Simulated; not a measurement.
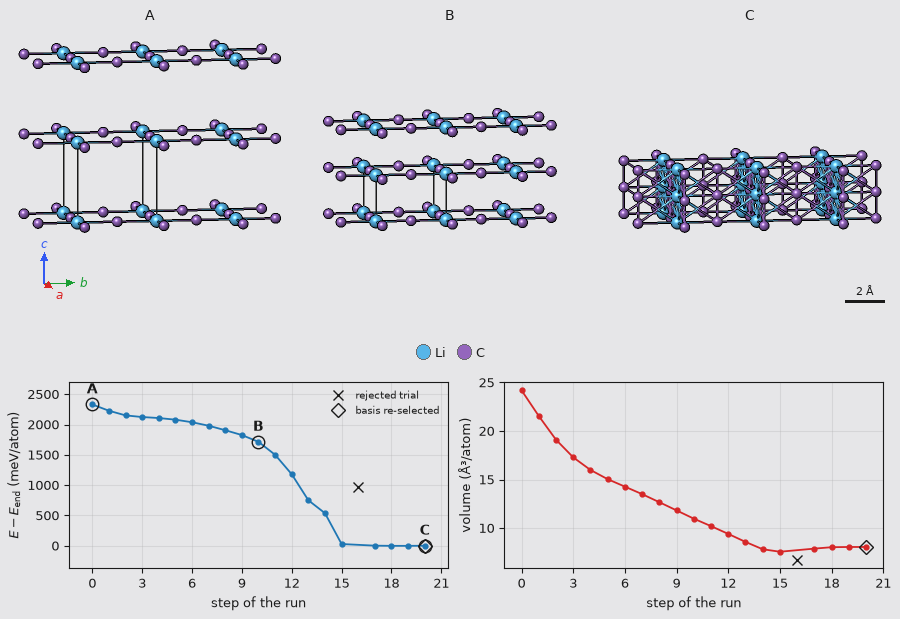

Frames of a relaxation of crystalline LiC₂ (a generated structure, set up in P4/mmm) (coarse preliminary run), marked on the history of the run. The picture is a ball-and-stick view of the cell of the calculation, repeated 1 × 2 × 2 with one cell outlined, seen slightly off an axis.

Method: DFT PBE, scalar-relativistic, plane waves, PAW. Settings: plane-wave cutoff 420 eV; k-point mesh 4 × 4 × 4; occupations gaussian; smearing width 0.1 eV; collinear spin; cell and atoms relaxed; force threshold 0.04 eV/Å; at most 70 steps.

Describe the path.

Answer. The atoms keep their places relative to the cell (all moves are under 0.005 Å). The volume changes by −66.7 %, with a = b 4.171 → 4.179 Å (+0.2 %), c 4.171 → 1.383 Å (−66.8 %). Among the contacts that change: C–C 4.171 → 1.383 Å, Li–Li 4.171 → 1.383 Å, C–Li 4.664 → 2.506 Å. The space group stays P4/mmm (No. 123). After 18 accepted moves (20 points after the start) the energy has fallen by 2331 meV per atom. All forces vanish by symmetry, so only the cell relaxes. Pressure: −5.13 GPa at the start and 0.00 GPa at the end. The line search rejected the trial step at point 16 of the run. The SCF was repeated once at an unchanged geometry on a basis and grid sized afresh for the cell, which shifted the energy by 1.6 meV per atom at most. The program noted that the starting moments weren't kept. The run may lie on a higher electronic state than the lowest, so the end point isn't shown to be the ground-state structure. The run took 110 s on 1 thread of Arm Neoverse N1, with other jobs on the host, peak memory 0.31 GiB. From step 0 to 10: volume −54.7 %, energy −617 meV per atom. From step 10 to 20: volume −26.6 %, energy −1714 meV per atom.

Limits of the set-up: the k-point mesh is coarse for a cell with partly filled bands.
